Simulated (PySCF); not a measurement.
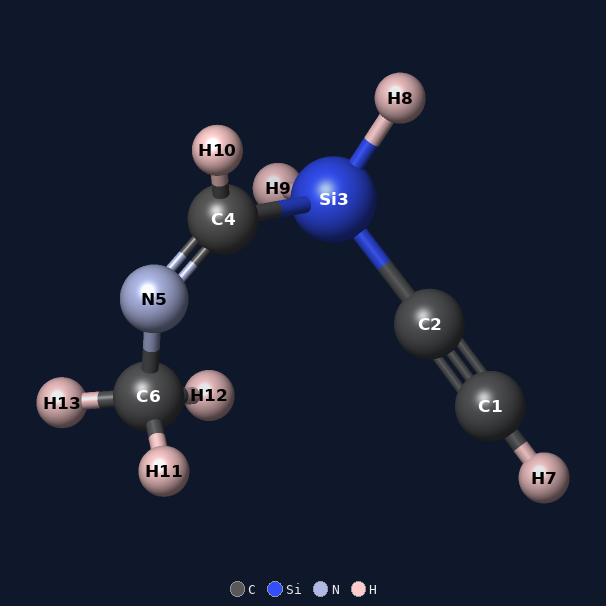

The computed structure is the end point of a GFN2-xTB optimisation. No frequency run is at hand to confirm it as a minimum. Properties computed with delta-SCF UKS SCAN, pcX-2 on the ionised atom, pcseg-1 elsewhere, spin-free X2C (PySCF 2.14.0).

Give the core-electron binding energies (to vacuum; p and d levels without spin–orbit splitting) of C1 1s, C2 1s, Si3 1s, Si3 2p, C4 1s, N5 1s, C6 1s.

| atom | level | binding energy (eV) |
| --- | --- | --- |
| C1 | 1s | 290.3 |
| C2 | 1s | 290.2 |
| Si3 | 1s | 1846.9 |
| Si3 | 2p | 107.3 |
| C4 | 1s | 291.0 |
| N5 | 1s | 404.7 |
| C6 | 1s | 291.3 |

The geometry is semi-empirical. Around Si such bond lengths and angles can be off by a tenth of an ångström or more and by several degrees, and values that hang on the shape move with them.

Time and hardware: the PySCF run behind this (13 atoms in its input) took 3.8 min (wall time) on one thread of Intel Xeon at 2.5 GHz, with a peak memory of 0.48 GiB. The host was shared, so the time is rough.
